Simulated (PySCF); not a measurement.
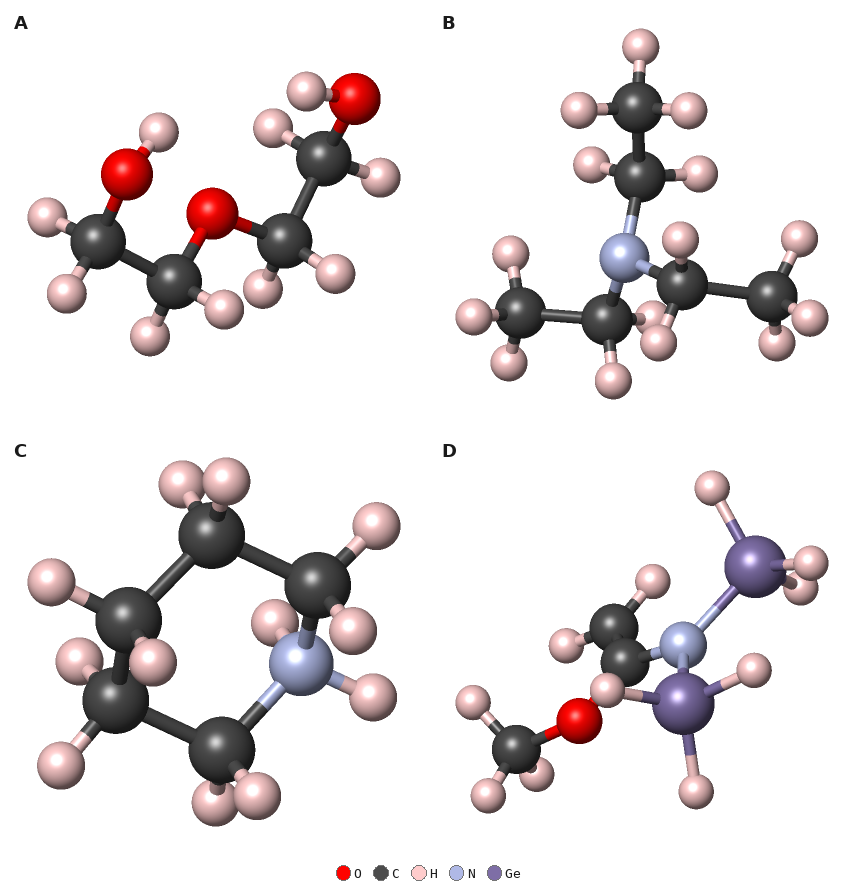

(Drawn from a calculation with PySCF.)

Question: Which panel belongs to which SMILES?
(1) CCN(CC)CC
(2) C=C(OC)[N]([GeH3])[GeH3]
(3) OCCOCCO
(4) C1CC[NH2+]CC1

Answer: A is (3), B is (1), C is (4), D is (2).

Timing: 4 timed runs behind this (inputs of 17 to 22 atoms) needed 39 s to 3.3 min of wall time each, on one thread (processor not recorded).
